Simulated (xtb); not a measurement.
ZrCl$_{4}$: geometry relaxation (part 1 of 3)

- system: ZrCl$_{4}$, SMILES [Cl][Zr]([Cl])([Cl])[Cl]
- method: GFN2-xTB (xtb 6.7.1 later snapshot)

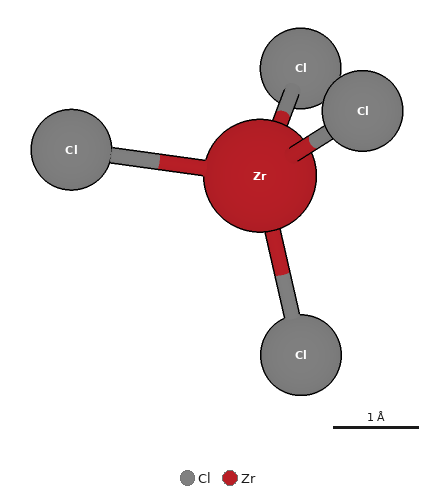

*The structure as given in the input (ball-and-stick view, seen at a tilt). Sticks mark near contacts.*

Bond lengths as drawn: Cl–Zr 2.17 to 2.35 Å.

### Input (start.xyz)
```
5
start
Cl    -0.10775000    -0.19440000     2.28460000
Zr    -0.04998000    -0.08965000    -0.00746000
Cl     1.45494000    -1.45030000    -0.78682000
Cl    -2.06773000    -0.38938000    -0.93220000
Cl     0.58927000     2.10630000    -0.56676000
```

### File detailed.inp
```
$opt
   hessian=swart
$end
```

Run on 1 thread of Arm Neoverse V2, 24 GiB of memory available, shared host.

Run as:
```bash
xtb start.xyz -o normal --gfn 2 --input detailed.inp | tee run.log
```

### What the program printed
```
* xtb version 6.7.1
   ID    Z sym.   atoms
    1   17 Cl     1, 3-5
    2   40 Zr     2

           -------------------------------------------------
          |                Calculation Setup                |
           -------------------------------------------------

          program call               : xtb start.xyz -o normal --gfn 2 --input detailed.inp
          coordinate file            : start.xyz
          omp threads                :                     1

           -------------------------------------------------
          |                 G F N 2 - x T B                 |
           -------------------------------------------------

      * Hamiltonian:
        H0-scaling (s, p, d)           1.850000    2.230000    2.230000
        zeta-weighting                 0.500000
      * Dispersion:
        s8                             2.700000
        a1                             0.520000
        a2                             5.000000
        s9                             5.000000
      * Repulsion:
        kExp                           1.500000    1.000000
        rExp                           1.000000
      * Coulomb:
        alpha                          2.000000
        third order                    shell-resolved
        anisotropic                    true
        a3                             3.000000
        a5                             4.000000
        cn-shift                       1.200000
        cn-exp                         4.000000
        max-rad                        5.000000

          ...................................................
          :                      SETUP                      :
          :.................................................:
          :  # basis functions                  50          :
          :  # atomic orbitals                  45          :
          :  # shells                           15          :
          :  # electrons                        32          :
          :  max. iterations                   250          :
          :  Hamiltonian                  GFN2-xTB          :
          :  restarted?                      false          :
          :  GBSA solvation                  false          :
          :  PC potential                    false          :
          :  electronic temp.          300.0000000     K    :
          :  accuracy                    1.0000000          :
          :  -> integral cutoff          0.2500000E+02      :
          :  -> integral neglect         0.1000000E-07      :
          :  -> SCF convergence          0.1000000E-05 Eh   :
          :  -> wf. convergence          0.1000000E-03 e    :
          :  Broyden damping             0.4000000          :
          :  net charge                          0          :
          :  unpaired electrons                  0          :
          ...................................................

 iter      E             dE          RMSdq      gap      omega  full diag
   1    -20.0897871 -0.200898E+02  0.432E+00    2.33       0.0  T
   2    -20.1159081 -0.261210E-01  0.420E+00    3.11       1.0  T
   3    -20.1181306 -0.222251E-02  0.304E+00    2.97       1.0  T
   4    -20.1185209 -0.390348E-03  0.326E-01    2.93       1.0  T
   5    -20.1185313 -0.104303E-04  0.106E-01    2.93       1.0  T
   6    -20.1185368 -0.546778E-05  0.480E-02    2.93       1.0  T
   7    -20.1185389 -0.209973E-05  0.188E-02    2.93       2.4  T
   8    -20.1185391 -0.192405E-06  0.630E-03    2.93       7.1  T
   9    -20.1185392 -0.581407E-07  0.375E-03    2.93      11.9  T
  10    -20.1185392 -0.340156E-07  0.225E-03    2.93      19.9  T
  11    -20.1185392 -0.171786E-08  0.121E-03    2.93      36.8  T
  12    -20.1185392 -0.191598E-08  0.380E-04    2.93     117.6  T
  13    -20.1185392 -0.198838E-09  0.211E-04    2.93     211.6  T

   *** convergence criteria satisfied after 13 iterations ***

         #    Occupation            Energy/Eh            Energy/eV
      -------------------------------------------------------------
         1        2.0000           -1.1356314             -30.9021
       ...           ...                  ...                  ...
        10        2.0000           -0.4711822             -12.8215
        11        2.0000           -0.4710041             -12.8167
        12        2.0000           -0.4660227             -12.6811
        13        2.0000           -0.4647113             -12.6454
        14        2.0000           -0.4628480             -12.5947
        15        2.0000           -0.4566127             -12.4251
        16        2.0000           -0.4563354             -12.4175 (HOMO)
        17                         -0.3486403              -9.4870 (LUMO)
        18                         -0.3479371              -9.4678
        19                         -0.3250863              -8.8460
        20                         -0.3208354              -8.7304
        21                         -0.3164014              -8.6097
       ...                                ...                  ...
        45                          0.7736839              21.0530
      -------------------------------------------------------------
                  HL-Gap            0.1076951 Eh            2.9305 eV
             Fermi-level           -0.4024879 Eh          -10.9523 eV

 SCC (total)                   0 d,  0 h,  0 min,  0.007 sec
 SCC setup                      ...        0 min,  0.000 sec (  0.747%)
 Dispersion                     ...        0 min,  0.000 sec (  0.229%)
 classical contributions        ...        0 min,  0.000 sec (  0.049%)
 integral evaluation            ...        0 min,  0.001 sec ( 14.213%)
 iterations                     ...        0 min,  0.004 sec ( 61.243%)
 molecular gradient             ...        0 min,  0.002 sec ( 22.551%)
 printout                       ...        0 min,  0.000 sec (  0.856%)

         :::::::::::::::::::::::::::::::::::::::::::::::::::::
         ::                     SUMMARY                     ::
         :::::::::::::::::::::::::::::::::::::::::::::::::::::
         :: total energy             -20.074191985540 Eh    ::
         :: gradient norm              0.055627246704 Eh/a0 ::
         :: HOMO-LUMO gap              2.930533621252 eV    ::
         ::.................................................::
         :: SCC energy               -20.118532761761 Eh    ::
         :: -> isotropic ES            0.058002306081 Eh    ::
         :: -> anisotropic ES         -0.000064283847 Eh    ::
         :: -> anisotropic XC         -0.000240028770 Eh    ::
         :: -> dispersion             -0.005347497022 Eh    ::
         :: repulsion energy           0.044340776222 Eh    ::
         :: add. restraining           0.000000000000 Eh    ::
         :: total charge              -0.000000000000 e     ::
         :::::::::::::::::::::::::::::::::::::::::::::::::::::

      -----------------------------------------------------------
     |                   =====================                   |
     |                        A N C O P T                        |
     |                   =====================                   |
     |               Approximate Normal Coordinate               |
     |                Rational Function Optimizer                |
      -----------------------------------------------------------

          ...................................................
          :                      SETUP                      :
          :.................................................:
          :   optimization level            normal          :
          :   max. optcycles                   200          :
          :   ANC micro-cycles                  20          :
          :   degrees of freedom                 9          :
          :.................................................:
          :   RF solver                   davidson          :
          :   write xtbopt.log                true          :
          :   linear?                        false          :
          :   energy convergence         0.5000000E-05 Eh   :
          :   grad. convergence          0.1000000E-02 Eh/α :
          :   maximum RF displ.          1.0000000          :
          :   Hlow (freq-cutoff)         0.1000000E-01      :
          :   Hmax (freq-cutoff)         5.0000000          :
          :   S6 in model hess.         20.0000000          :
          ...................................................

generating ANC from exact Hessian ...
Using Swart-Hessian
 Shifting diagonal of input Hessian by    0.0000000000000000
 Lowest  eigenvalues of input Hessian
    0.000000    0.000000    0.000000    0.000000    0.000000    0.000000
    0.193360    0.205579    0.256804    0.272238    0.281325    1.072825
    1.091769    1.142818    1.178078
 Highest eigenvalues
    0.272238    0.281325    1.072825    1.091769    1.142818    1.178078

........................................................................
.............................. CYCLE    1 ..............................
........................................................................

 iter      E             dE          RMSdq      gap      omega  full diag
   1    -20.1185392 -0.201185E+02  0.559E-05    2.93       0.0  T
   2    -20.1185392 -0.937916E-12  0.421E-05    2.93    1062.9  T
   3    -20.1185392 -0.110134E-12  0.877E-06    2.93    5097.7  T
     SCC iter.                  ...        0 min,  0.001 sec
     gradient                   ...        0 min,  0.002 sec
 * total energy  :   -20.0741920 Eh     change       -0.2468781E-10 Eh
   gradient norm :     0.0556277 Eh/α   predicted     0.0000000E+00 (-100.00%)
   displ. norm   :     0.0601919 α      lambda       -0.2987809E-02
   maximum displ.:     0.0282816 α      in ANC's #3, #8, #9, ...

........................................................................
.............................. CYCLE    2 ..............................
........................................................................

 iter      E             dE          RMSdq      gap      omega  full diag
   1    -20.1191338 -0.201191E+02  0.256E-01    2.97       0.0  T
   2    -20.1191458 -0.120064E-04  0.125E-01    2.98       1.0  T
   3    -20.1191496 -0.380088E-05  0.805E-02    2.99       1.0  T
   4    -20.1191512 -0.160345E-05  0.153E-02    2.99       2.9  T
   5    -20.1191514 -0.265380E-06  0.750E-03    2.99       6.0  T
   6    -20.1191515 -0.917628E-07  0.258E-03    2.99      17.3  T
   7    -20.1191515 -0.694500E-08  0.176E-03    2.99      25.4  T
   8    -20.1191515 -0.478320E-08  0.130E-03    2.99      34.5  T
   9    -20.1191516 -0.420850E-08  0.523E-04    2.99      85.5  T
  10    -20.1191516 -0.476543E-09  0.378E-05    2.99    1181.9  T
     SCC iter.                  ...        0 min,  0.003 sec
     gradient                   ...        0 min,  0.002 sec
 * total energy  :   -20.0766664 Eh     change       -0.2474433E-02 Eh
   gradient norm :     0.0368352 Eh/α   predicted    -0.1499316E-02 ( -39.41%)
   displ. norm   :     0.1223213 α      lambda       -0.4008927E-02
   maximum displ.:     0.0641987 α      in ANC's #3, #8, #6, ...

........................................................................
.............................. CYCLE    3 ..............................
........................................................................

 iter      E             dE          RMSdq      gap      omega  full diag
   1    -20.1202836 -0.201203E+02  0.534E-01    3.06       0.0  T
   2    -20.1203327 -0.491385E-04  0.259E-01    3.08       1.0  T
   3    -20.1203484 -0.156967E-04  0.163E-01    3.08       1.0  T
   4    -20.1203549 -0.648490E-05  0.310E-02    3.08       1.4  T
   5    -20.1203559 -0.993484E-06  0.169E-02    3.08       2.6  T
   6    -20.1203564 -0.459799E-06  0.524E-03    3.08       8.5  T
   7    -20.1203564 -0.279917E-07  0.400E-03    3.08      11.2  T
   8    -20.1203564 -0.271767E-07  0.253E-03    3.08      17.7  T
   9    -20.1203565 -0.164307E-07  0.880E-04    3.08      50.8  T
  10    -20.1203565 -0.116017E-08  0.500E-05    3.08     894.7  T
     SCC iter.                  ...        0 min,  0.003 sec
     gradient                   ...        0 min,  0.002 sec
 * total energy  :   -20.0788310 Eh     change       -0.2164623E-02 Eh
   gradient norm :     0.0061046 Eh/α   predicted    -0.2034455E-02 (  -6.01%)
   displ. norm   :     0.0143172 α      lambda       -0.6506501E-04
   maximum displ.:     0.0083895 α      in ANC's #7, #3, #2, ...
```

Time and hardware: the xtb run behind this (5 atoms in its input) took 0.09 s of wall time on one thread of Arm Neoverse V2. The machine was shared with other jobs.
